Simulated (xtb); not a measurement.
**C3H6ClO (SMILES C[C](Cl)CO): GFN2-xTB**

Aim: the vertical doublet–quartet gap of C3H6ClO at GFN2-xTB, from 2 runs. 

Program for the calculation: xtb 6.7.1.

11 further runs of the same task are left out: 11 set aside as unsound or not needed.

## Step 1: The molecule

The species is C3H6ClO (11 atoms), meant as a doublet with charge 0. SMILES: `C[C](Cl)CO`. The coordinates come from a GFN2-xTB relaxation. This is one conformer, not always the lowest.

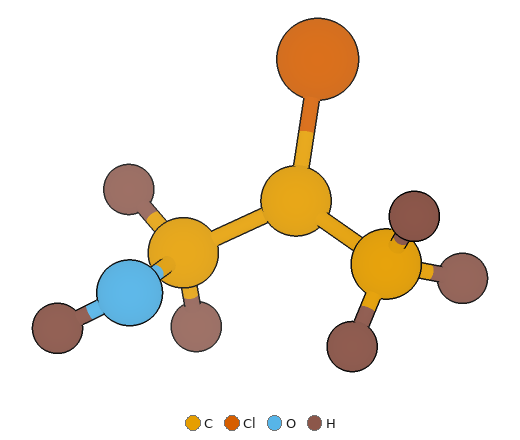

The structure, seen from a chosen angle (carbon amber, chlorine orange, oxygen blue, hydrogen brown).

## Step 2: Energy and forces at GFN2-xTB

The input, input.inp:

```
$chrg 0
$spin 1
$end
```

The input, start.xyz:

```xyz
11

C     -1.16421     0.60622     0.72867
C     -0.04393    -0.35301     0.61639
Cl     0.51712    -1.11613     2.03148
C      0.69127    -0.58027    -0.65176
O      1.19998     0.65997    -1.12955
H     -2.10925     0.09724     0.94445
H     -1.25983     1.14869    -0.20755
H     -0.99481     1.32139     1.53587
H      0.00319    -0.99701    -1.41064
H      1.50592    -1.29767    -0.49216
H      1.65455     0.51057    -1.96520
```

On the command line:

```
$ xtb start.xyz --input input.inp --gfn 2 --grad --json | tee start.out
```

Log:

```text
* xtb version 6.7.1
[...]
          :  # basis functions                  32          :
[...]
          :  # electrons                        31          :
[...]
          :  Hamiltonian                  GFN2-xTB          :
[...]
          :  net charge                          0          :
          :  unpaired electrons                  1          :
[...]
   *** convergence criteria satisfied after 12 iterations ***
[...]
         ::                     SUMMARY                     ::
         :::::::::::::::::::::::::::::::::::::::::::::::::::::
         :: total energy             -18.020382303599 Eh    ::
         :: gradient norm              0.000457751223 Eh/a0 ::
         :: HOMO-LUMO gap              4.814211771983 eV    ::
         ::.................................................::
         :: SCC energy               -18.168406404687 Eh    ::
         :: -> isotropic ES            0.027780576563 Eh    ::
         :: -> anisotropic ES          0.001583576636 Eh    ::
         :: -> anisotropic XC          0.002272216765 Eh    ::
         :: -> dispersion             -0.006019971213 Eh    ::
         :: repulsion energy           0.148024101088 Eh    ::
         :: add. restraining           0.000000000000 Eh    ::
         :: total charge              -0.000000000000 e     ::
         :::::::::::::::::::::::::::::::::::::::::::::::::::::
[...]
        16        1.0000           -0.3075336              -8.3684 (HOMO)
        17                         -0.1306146              -3.5542 (LUMO)
[...]
     #   Z          covCN         q      C6AA      α(0)
     1   6 C        3.777    -0.110    22.626     6.777
     2   6 C        2.849     0.038    27.150     8.540
     3  17 Cl       0.941    -0.135   103.360    15.554
     4   6 C        3.697     0.083    19.351     6.292
     5   8 O        1.655    -0.440    21.648     6.281
     6   1 H        0.924     0.064     2.157     2.297
     7   1 H        0.925     0.071     2.072     2.251
     8   1 H        0.924     0.070     2.090     2.261
     9   1 H        0.922     0.033     2.551     2.498
    10   1 H        0.924     0.037     2.488     2.467
    11   1 H        0.805     0.290     0.752     1.362
[...]
     #   Z sym  total        # sym  WBO       # sym  WBO       # sym  WBO
 ---------------------------------------------------------------------------
     1   6 C    3.993 --     2 C    1.073     7 H    0.976     8 H    0.957
                             6 H    0.949
     2   6 C    3.368 --     3 Cl   1.137     1 C    1.073     4 C    1.041
     3  17 Cl   1.230 --     2 C    1.137
     4   6 C    3.963 --     2 C    1.041     5 O    0.974    10 H    0.969
                             9 H    0.946
     5   8 O    1.948 --     4 C    0.974    11 H    0.901
     6   1 H    0.994 --     1 C    0.949
     7   1 H    0.995 --     1 C    0.976
     8   1 H    0.994 --     1 C    0.957
     9   1 H    0.998 --     4 C    0.946
    10   1 H    0.999 --     4 C    0.969
    11   1 H    0.916 --     5 O    0.901
[...]
molecular dipole:
                 x           y           z       tot (Debye)
 q only:       -0.324      -0.040      -0.698
   full:       -0.195      -0.204      -0.825       2.217
molecular quadrupole (traceless):
[...]
          | TOTAL ENERGY              -18.020382303599 Eh   |
          | GRADIENT NORM               0.000457751223 Eh/α |
          | HOMO-LUMO GAP               4.814211771983 eV   |
           -------------------------------------------------
[...]
```

Standard error:

```text
normal termination of xtb
```

It took 0.034 s on 1 thread of Intel Xeon Platinum 8488C (Sapphire Rapids), shared host.

## Step 3: The quartet, same level

The input, geom.xyz:

```xyz
11
C3H6ClO
C     -1.164210     0.606220     0.728670
C     -0.043930    -0.353010     0.616390
Cl     0.517120    -1.116130     2.031480
C      0.691270    -0.580270    -0.651760
O      1.199980     0.659970    -1.129550
H     -2.109250     0.097240     0.944450
H     -1.259830     1.148690    -0.207550
H     -0.994810     1.321390     1.535870
H      0.003190    -0.997010    -1.410640
H      1.505920    -1.297670    -0.492160
H      1.654550     0.510570    -1.965200
```

On the command line:

```
$ xtb geom.xyz --gfn 2 -u 3 --json --grad > run.log
```

Log (excerpt; [...] marks lines left out):

```text
* xtb version 6.7.1
[...]
          :  # basis functions                  32          :
[...]
          :  # electrons                        31          :
[...]
          :  Hamiltonian                  GFN2-xTB          :
[...]
          :  net charge                          0          :
          :  unpaired electrons                  3          :
[...]
   *** convergence criteria satisfied after 18 iterations ***
[...]
         ::                     SUMMARY                     ::
         :::::::::::::::::::::::::::::::::::::::::::::::::::::
         :: total energy             -17.737817434442 Eh    ::
         :: gradient norm              0.167886003411 Eh/a0 ::
         :: HOMO-LUMO gap              4.154144123731 eV    ::
         ::.................................................::
         :: SCC energy               -17.885841535530 Eh    ::
         :: -> isotropic ES            0.024176703182 Eh    ::
         :: -> anisotropic ES         -0.001366036279 Eh    ::
         :: -> anisotropic XC         -0.016239825328 Eh    ::
         :: -> dispersion             -0.006119263549 Eh    ::
         :: repulsion energy           0.148024101088 Eh    ::
         :: add. restraining           0.000000000000 Eh    ::
         :: total charge               0.000000000000 e     ::
         :::::::::::::::::::::::::::::::::::::::::::::::::::::
[...]
        17        1.0000           -0.1504768              -4.0947 (HOMO)
        18                          0.0021852               0.0595 (LUMO)
[...]
molecular dipole:
                 x           y           z       tot (Debye)
 q only:       -0.062      -0.187      -0.639
   full:       -0.297       0.157      -1.677       4.346
molecular quadrupole (traceless):
[...]
          | TOTAL ENERGY              -17.737817434442 Eh   |
          | GRADIENT NORM               0.167886003411 Eh/α |
          | HOMO-LUMO GAP               4.154144123731 eV   |
           -------------------------------------------------
[...]
```

Standard error:

```text
normal termination of xtb
```

Wall time 0.034 s (1 thread of Intel Xeon Platinum 8488C (Sapphire Rapids), shared host).

## Step 4: What came out

At GFN2-xTB:

```
                                        quantity          value
                           doublet: total energy   -18.02038 Eh
                          doublet: dipole moment         2.22 D
            doublet: HOMO energy (partly filled)       -8.37 eV
                            doublet: LUMO energy       -3.55 eV
                      doublet: dispersion energy  -15.81 kJ/mol
               doublet: largest force on an atom     0.014 eV/Å
         doublet: mean polarisability (D4 model)     56.6 bohr³
                           quartet: total energy   -17.73782 Eh
                          quartet: dipole moment         4.35 D
            quartet: HOMO energy (partly filled)       -4.09 eV
                            quartet: LUMO energy        0.06 eV
                      quartet: dispersion energy  -16.07 kJ/mol
               quartet: largest force on an atom     6.820 eV/Å
         quartet: mean polarisability (D4 model)     56.9 bohr³
vertical energy of the quartet above the doublet       7.689 eV
```

**Reading.** The method runs without spin polarisation, so open shells lack the exchange term that lowers high spin: such gaps come out too high and can have the wrong sign. At this shape the quartet lies 7.69 eV (177 kcal/mol) above the doublet.
